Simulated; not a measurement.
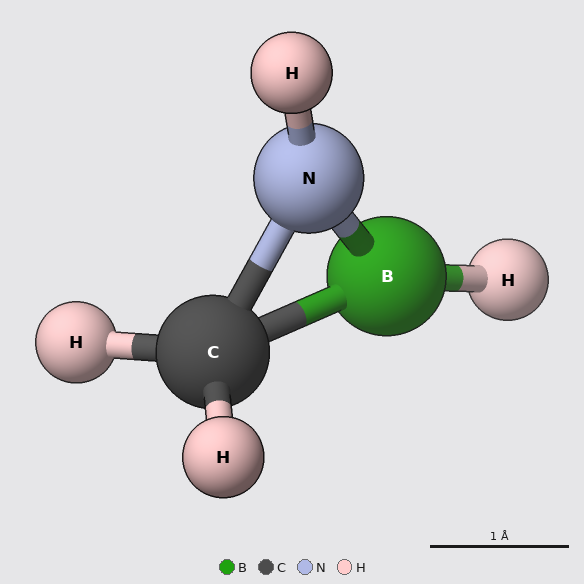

The picture shows the input geometry.

The calculation was set up as follows.

```yaml
crystal:
  periodic: [false, false, false]
  atoms:
    - {symbol: B, position_ang: [-0.780071, -0.403821, -0.373431]}
    - {symbol: C, position_ang: [0.164277, 0.712203, 0.175818]}
    - {symbol: N, position_ang: [0.455641, -0.719483, 0.042269]}
    - {symbol: H, position_ang: [-1.784644, -0.832358, -0.828328]}
    - {symbol: H, position_ang: [0.700998, 1.384390, -0.493095]}
    - {symbol: H, position_ang: [0.061562, 1.097227, 1.189993]}
    - {symbol: H, position_ang: [1.243538, -1.306158, 0.241175]}
basis:
  gaussian: {orbitals: def2-SVP}
hamiltonian: {xc: {name: r2SCAN}}
md: {timestep: 2 fs, n_steps: 50, ensemble: nvt_langevin, temperature: 700, initial_velocities: maxwell_boltzmann, friction: 0.01, seed: 711}
```

It was started with:

```sh
dft run in.yaml --threads 2 --pin off --events-out ev --progress --plain --max-ram 4352MiB
```

Output (its end):

```
mean field -3262.73641156 eV, -119.9033515626 hartree, gradient 3.7e-5 eV, S^2 0.000000; 1 other end points of the search recorded, 0 dependent functions left out
the calculation of the forces begins
reference -3262.73642009 eV, -119.9033518762 hartree; 11, 11 occupied and 51, 51 virtual orbitals, 716 factors
md step    50: t =   100.00 fs  T =   344.2 K  F+E_penalty+E_count = -3262.73641156 eV  E_kin = 0.311404 eV  (27 SCF iters)
Total energy: -3262.73642009 eV, -119.9033518762 hartree
Atom 0 at    -0.752052    -0.190468    -0.308528 Å, force    -0.502937    -0.747934    -0.852499 eV/Å
Atom 1 at     0.154562     1.085881    -0.608568 Å, force    -0.420637    -1.817300     1.262940 eV/Å
Atom 2 at     0.235228     0.109290     0.528254 Å, force     1.165947     0.157046     1.634695 eV/Å
Atom 3 at    -1.550844    -1.079989    -0.508372 Å, force     0.101511     0.436802    -0.121002 eV/Å
Atom 4 at     1.076892     0.983347    -1.126634 Å, force     0.691516     0.419323    -1.556726 eV/Å
Atom 5 at    -0.198919     2.069044    -0.372204 Å, force    -0.033518     1.001141     0.277065 eV/Å
Atom 6 at     1.000537    -0.176956     1.174494 Å, force    -1.001883     0.550923    -0.644473 eV/Å
Dipole moment:     0.269370    -0.020627     0.175208 e Å
```

Self-consistency was reached.

Time and hardware: the calculation behind this (7 atoms in its input) took 34 s (wall time) on 2 threads of Intel Xeon Platinum 8581C. The host was shared, and the program was a development build.
